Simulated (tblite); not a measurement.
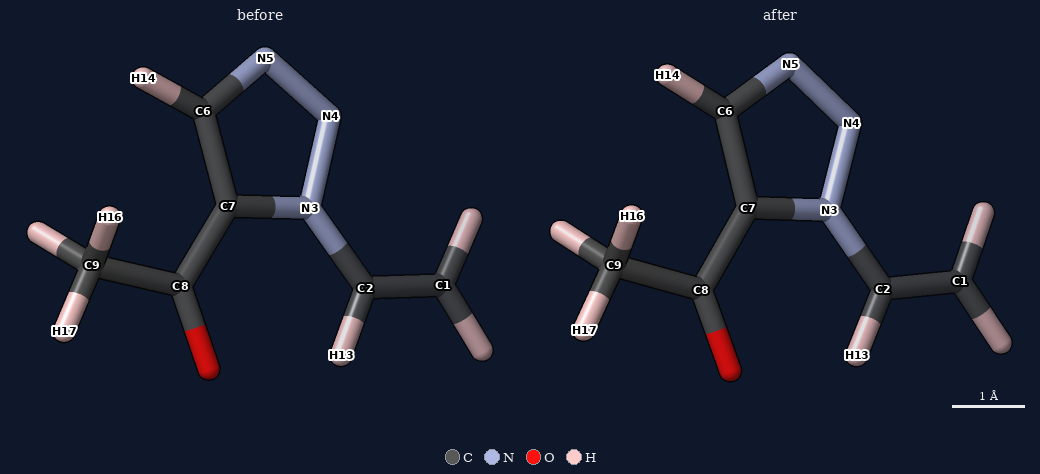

The structure of C6H7N3O before (left) and after (right) a relaxation, at one scale.

A stick model, seen at a tilt.

Level of theory: GFN2-xTB geometry optimisation, gas phase (tblite). 

Q: Summarise the run.

A: After 36 geometry steps the energy has fallen by 5.53 kcal/mol. The atom that moves furthest after the best rigid fit is an H atom (0.15 Å). By element the largest moves are H 0.15 Å, N 0.11 Å, C 0.07 Å, O 0.03 Å. Some distances before and after: N–N 1.373 → 1.325 Å, N–N 1.320 → 1.280 Å, C–O 1.238 → 1.212 Å, C–N 1.394 → 1.373 Å. Bond angles that change, for instance: C–C–H 118.6° → 124.2°, C–C–N 125.5° → 122.0°, C–C–O 119.2° → 122.5°.
